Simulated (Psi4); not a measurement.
# SnS (SMILES [S][Sn]) at M06-L/def2-TZVP (core potential)

Aim: the vertical singlet–triplet gap of SnS at M06-L/def2-TZVP (core potential), from 2 runs. 

Program for the calculation: Psi4 1.11.

28 further runs of the same task are left out: 25 that didn't finish, 3 set aside as unsound or not needed.

### Step 1. Starting point

SnS has 2 atoms, charge 0, and is taken as a singlet. SMILES: `[S][Sn]`. Geometry: the measured bond length.

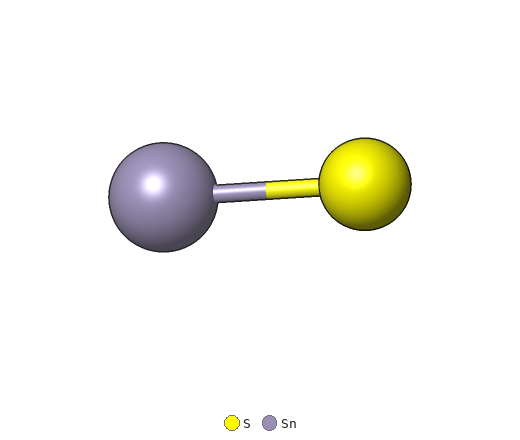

The structure, seen from a chosen angle (sulfur yellow, tin purple).

### Step 2. Energy and forces at M06-L/def2-TZVP (core potential)

Input file input.in:

```
memory 1.6 GB

molecule m {
  S      0.000000     0.000000     0.000000
  Sn     0.000000     0.000000     2.209026
  units angstrom
  symmetry c1
  no_reorient
  no_com
}

set puream true
set e_convergence 1e-09
set d_convergence 1e-08
set scf_type pk
set dft_radial_points 99
set dft_spherical_points 590

E, wfn = gradient('m06-l/def2-TZVP', return_wfn=True)
oeprop(wfn, 'DIPOLE', 'MAYER_INDICES', 'WIBERG_LOWDIN_INDICES', title='M06-L')
```

The run is started by

```bash
psi4 input.in input.out -n 1
```

input.out:

```text
[...]
    !!!  WARNING: ECP capability is in beta. Please check occupations closely.  !!!
[...]
  Running in c1 symmetry.
[...]
  Nuclear repulsion =   84.322401889267027
[...]
  Multiplicity = 1
[...]
  Nalpha       = 19
  Nbeta        = 19
[...]
    Number of basis functions: 87
[...]
 WARNING: Atomic UHF is not converging! Try casting from a smaller basis or call Rob at CCMST.
   -------------------------
[...]
   @RKS iter   1:  -612.44208240267255   -9.03601e-01   9.12653e-03 ADIIS/DIIS
[...]
   @RKS iter  13:  -612.70653611122918   -6.82121e-13   1.91423e-09 DIIS
[...]
    Orbital Energies [Eh]
    ---------------------
    Doubly Occupied:
       1A    -88.495971     2A     -7.857493     3A     -5.764437
       4A     -5.763967     5A     -5.763967     6A     -5.029251
       7A     -3.385667     8A     -3.385667     9A     -3.373946
      10A     -0.989031    11A     -0.989030    12A     -0.983511
      13A     -0.980721    14A     -0.980721    15A     -0.630975
      16A     -0.396136    17A     -0.237172    18A     -0.237172
      19A     -0.237046
[...]
  @RKS Final Energy:  -612.70653611122918
   => Energetics <=
    Nuclear Repulsion Energy =             84.3224018892670273
    One-Electron Energy =               -1095.2132892940762758
    Two-Electron Energy =                 442.1236573371035661
    DFT Exchange-Correlation Energy =     -43.9393060435235370
    Empirical Dispersion Energy =           0.0000000000000000
    VV10 Nonlocal Energy =                  0.0000000000000000
    Total Energy =                       -612.7065361112291839
[...]
  -Total Gradient:
     Atom            X                  Y                   Z
    ------   -----------------  -----------------  -----------------
       1        0.000000000255     0.000000000012     0.004172793545
       2       -0.000000000254    -0.000000000012    -0.003987805433
[...]
 Multipole Moments:
 ------------------------------------------------------------------------------------
     Multipole            Electronic (a.u.)      Nuclear  (a.u.)        Total (a.u.)
 ------------------------------------------------------------------------------------
 L = 1.  Multiply by 2.5417464519 to convert [e a0] to [Debye]
 Dipole X            :         -0.0000000            0.0000000           -0.0000000
 Dipole Y            :         -0.0000000            0.0000000           -0.0000000
 Dipole Z            :        -90.4828631           91.8379912            1.3551280
 Magnitude           :                                                    1.3551280
[...]
```

Run time: 11 s. Hardware: 1 thread of Intel Xeon 6975P-C (Granite Rapids), shared host; peak memory 0.9 GiB.

### Step 3. The triplet, same level

Input file ssn.inp:

```
memory 1.6 GB

molecule {
  0 3
  S      0.00000000     0.00000000     0.00000000
  Sn     0.00000000     0.00000000     4.17445414
  units bohr
  symmetry c1
}

set basis def2-TZVP
set reference uks
set puream true
set e_convergence 1e-09
set d_convergence 1e-08
set scf_type pk
set dft_radial_points 99
set dft_spherical_points 590
set maxiter 200

e_tot, wfn = gradient("m06-l", return_wfn=True)
oeprop(wfn, "WIBERG_LOWDIN_INDICES", "QUADRUPOLE", "DIPOLE")
print_variables()
```

The run is started by

```bash
psi4 -i ssn.inp -o ssn.out -n 1
```

ssn.out:

```text
[...]
    !!!  WARNING: ECP capability is in beta. Please check occupations closely.  !!!
[...]
  Running in c1 symmetry.
[...]
  Nuclear repulsion =   84.322401970380739
[...]
  Multiplicity = 3
[...]
  Nalpha       = 20
  Nbeta        = 18
[...]
    Number of basis functions: 87
[...]
 WARNING: Atomic UHF is not converging! Try casting from a smaller basis or call Rob at CCMST.
   -------------------------
[...]
   @UKS iter   1:  -612.31670323463982   -9.16460e-01   9.10116e-03 ADIIS/DIIS
[...]
   @UKS iter  42:  -612.59535298846333    7.69660e-11   9.21254e-09 DIIS
[...]
   @S^2 Observed:                2.009156938E+00
[...]
    Orbital Energies [Eh]
    ---------------------
    Alpha Occupied:
       1A    -88.552953     2A     -7.913872     3A     -5.832333
       4A     -5.818519     5A     -5.817058     6A     -5.009202
       7A     -3.368019     8A     -3.359247     9A     -3.358448
      10A     -0.973103    11A     -0.967547    12A     -0.967184
      13A     -0.964163    14A     -0.961933    15A     -0.697434
      16A     -0.414650    17A     -0.314035    18A     -0.283466
      19A     -0.259031    20A     -0.129018
    Alpha Virtual:
      21A     -0.109836    22A      0.005132    23A      0.110985
      24A      0.111427    25A      0.121997    26A      0.136185
[...]
  @UKS Final Energy:  -612.59535298846333
   => Energetics <=
    Nuclear Repulsion Energy =             84.3224019703807386
    One-Electron Energy =               -1094.6321253263270137
    Two-Electron Energy =                 441.6679958405191542
    DFT Exchange-Correlation Energy =     -43.9536254730361335
    Empirical Dispersion Energy =           0.0000000000000000
    VV10 Nonlocal Energy =                  0.0000000000000000
    Total Energy =                       -612.5953529884633326
[...]
  -Total Gradient:
     Atom            X                  Y                   Z
    ------   -----------------  -----------------  -----------------
       1       -0.000000000915    -0.000000000357     0.089514162204
       2        0.000000000861     0.000000000315    -0.089479818327
[...]
 Multipole Moments:
 ------------------------------------------------------------------------------------
     Multipole            Electronic (a.u.)      Nuclear  (a.u.)        Total (a.u.)
 ------------------------------------------------------------------------------------
 L = 1.  Multiply by 2.5417464519 to convert [e a0] to [Debye]
 Dipole X            :          0.0000002            0.0000000            0.0000002
 Dipole Y            :          0.0000001            0.0000000            0.0000001
 Dipole Z            :         33.5665769          -33.3971580            0.1694189
 Magnitude           :                                                    0.1694189
 L = 2.  Multiply by 1.3450342976 to convert [e a0^2] to [Debye ang]
 Quadrupole XX       :        -28.4427711            0.0000000          -28.4427711
 Quadrupole XY       :         -0.7070511            0.0000000           -0.7070511
[...]
```

Wall time 28 s (1 thread of Intel Xeon 6975P-C (Granite Rapids), shared host); peak memory 0.9 GiB.

### Step 4. Outcome

At M06-L/def2-TZVP (core potential):

| quantity | value |
| --- | --- |
| singlet: total energy | -612.70654 Eh |
| singlet: dipole moment | 3.44 D |
| singlet: HOMO energy | -6.45 eV |
| singlet: LUMO energy | -2.97 eV |
| singlet: HOMO–LUMO gap | 3.48 eV |
| singlet: largest force on an atom | 0.215 eV/Å |
| triplet: total energy | -612.59535 Eh |
| triplet: dipole moment | 0.43 D |
| triplet: HOMO energy (highest over α and β) | -3.51 eV |
| triplet: ⟨S²⟩ | 2.009 |
| triplet: largest force on an atom | 4.603 eV/Å |
| vertical energy of the triplet above the singlet | 3.025 eV |

At this shape the triplet lies 3.03 eV (70 kcal/mol) above the singlet.
